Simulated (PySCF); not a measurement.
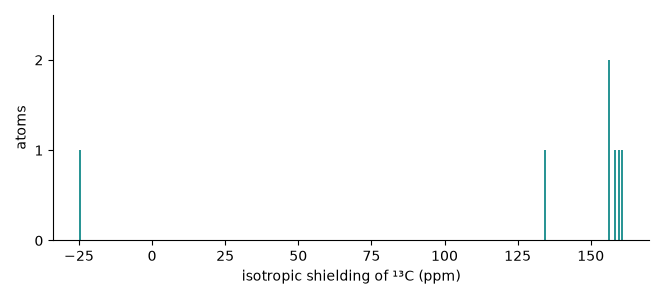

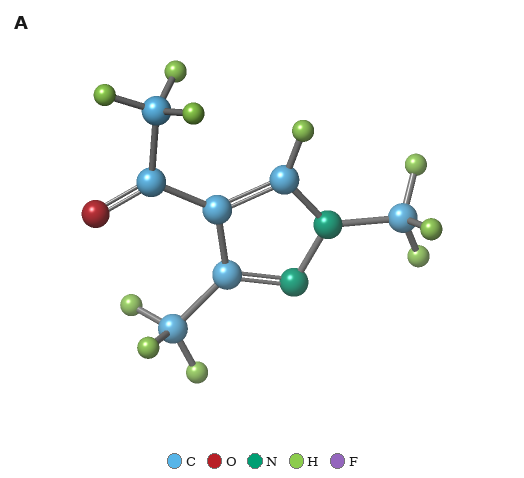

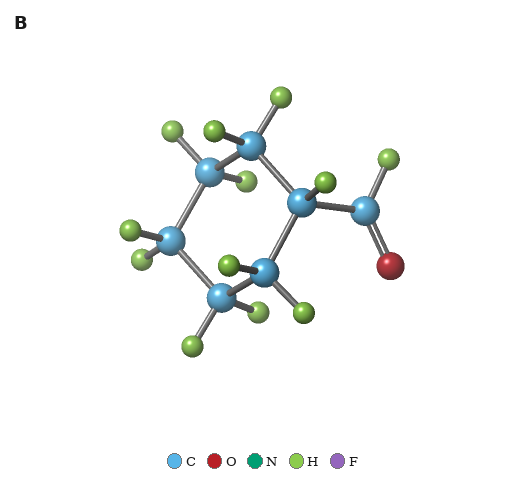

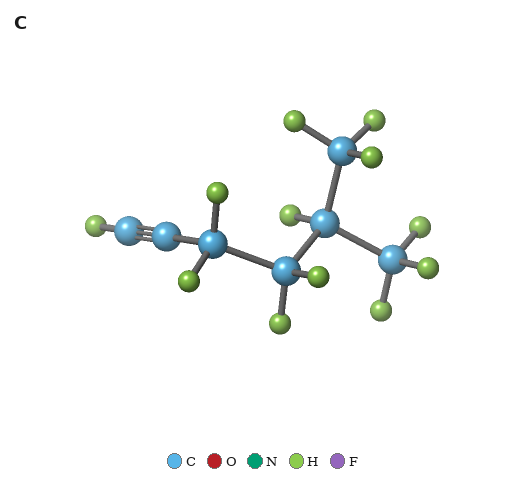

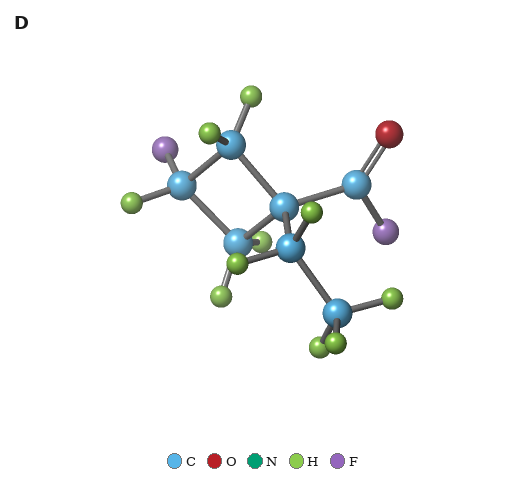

The sticks are computed shieldings of one of the molecules, for one fixed geometry (PBE0-D3(BJ)/def2-SVP) with near-equal lines merged to their mean. Low shielding means a high chemical shift. Method: GIAO PBE0/pcSseg-1 NMR shielding, non-relativistic, gas phase (PySCF 2.14.0).

### Which molecule gives this pattern?

B, `O=CC1CCCCC1`. Its 7 C atoms give lines at −24.6, 134.2, 156.2 (2 atoms), 158.2, 159.5, 160.7 ppm.

Timing: 4 timed runs behind this (PBE0/pcSseg-1 NMR shielding; inputs of 19 to 20 atoms) took 25 s to 2.3 min of wall time each, on one thread (processor not recorded).
